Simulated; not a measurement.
**BClH₄Si (SMILES [SiH3]BCl): density, localisation and related maps**

```xyz
7

B    -0.1594   -0.0268    1.8254
Cl   -1.5005    1.0375    2.1834
Si   -0.3550   -2.0362    1.8701
H    -1.7321   -2.4789    2.2360
H     0.6212   -2.5939    2.8576
H    -0.0021   -2.5847    0.5233
H     0.8747    0.5170    1.5540
```

Geometry: PBE0-D3(BJ)/pcseg-1.

Method: isolated molecule in a Gaussian basis; Kohn-Sham density functional theory, functional PBE0.

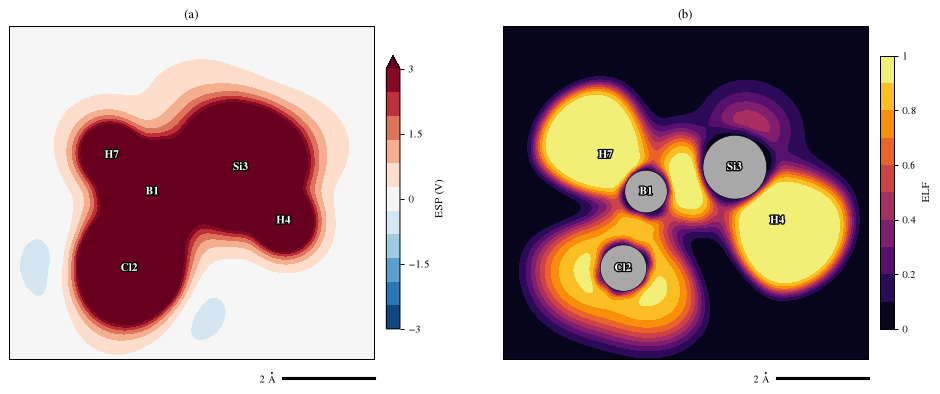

Figure 1. (a) electrostatic potential; (b) ELF on the plane of atoms Cl2, B1 and Si3. Grey discs cover the atomic cores in the ELF map.

### What do the fields say about this system?

Atoms in the plane: B, Cl, Si and H. B–Cl (1.75 Å): the ELF peaks at about 0.90 between the atoms; a shared but strongly polarised pair. Si–B (2.02 Å): the ELF peaks at about 1 between the atoms, as expected for a covalent bond. B–H (1.20 Å): the ELF climbs to about 1 towards the hydrogen, as it does in any bond to H: an ordinary covalent bond to hydrogen. Si–H (1.49 Å): the ELF climbs to about 1 towards the hydrogen. The ELF also peaks beside Cl2, away from the bonds: lone-pair regions. In this plane, outside the dense part of the molecule, the potential is most negative (−0.3 V) near Cl2.

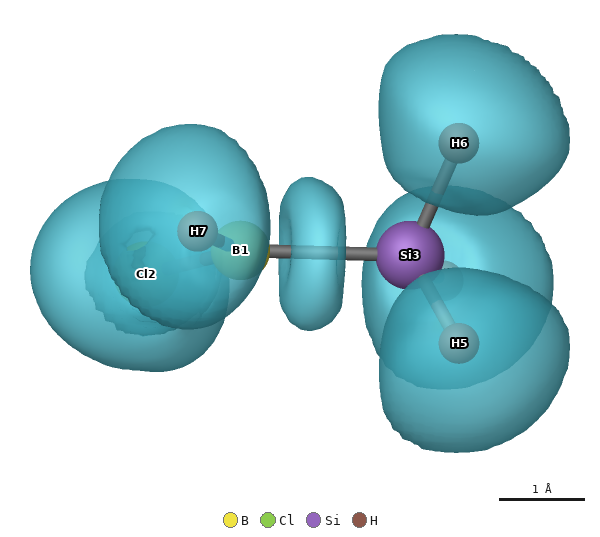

Figure 2. Isosurface of the ELF at 0.8 (cyan), seen from one side. Core shells and regions of very low density are left out.

### Describe the localisation domains.

The ELF exceeds this value in one region between bonded B–Si atoms (shared pairs), four regions around hydrogen nuclei and one region on Cl in which the atom's valence shell and bonds are merged.

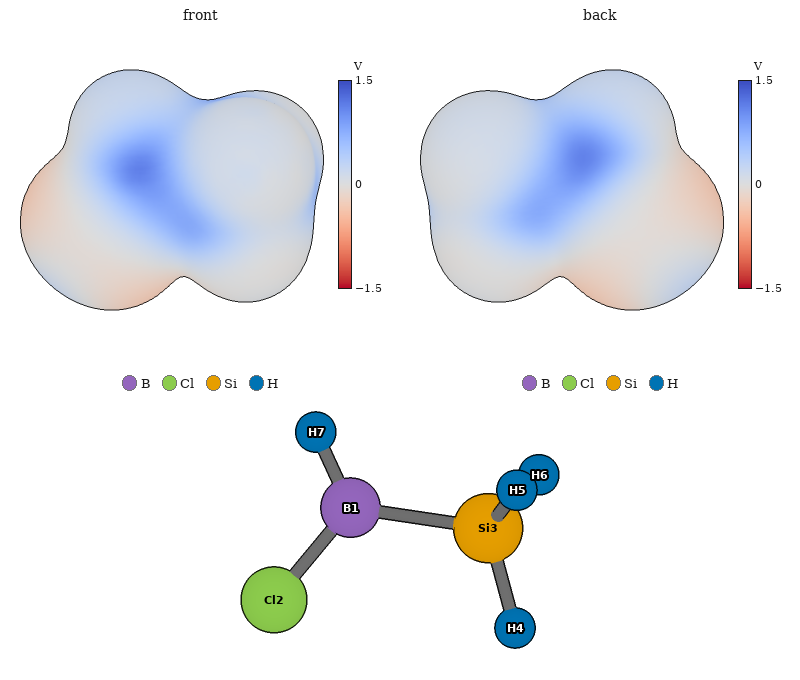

Figure 3. The electrostatic potential painted on the density surface at 0.001 e/bohr³, seen from the front and from behind; red is negative and blue positive. The bare structure is drawn below in the same view.

### Describe the electrostatic potential map.

The most negative region (about −0.3 V, or −7 kcal/mol for a unit charge) lies over Cl2, the most positive (about +1.1 V, or +25 kcal/mol for a unit charge) over B1.

Timing: the run behind this (7 atoms in its input) took 6 s (wall time) on one thread of Arm Neoverse V1. Command: `dft run input.yaml --threads 1 --pin off --max-ram 2610MiB --events-out events.jsonl --progress --plain --runs-dir runs`. The host was shared with other jobs. The program was a development build.
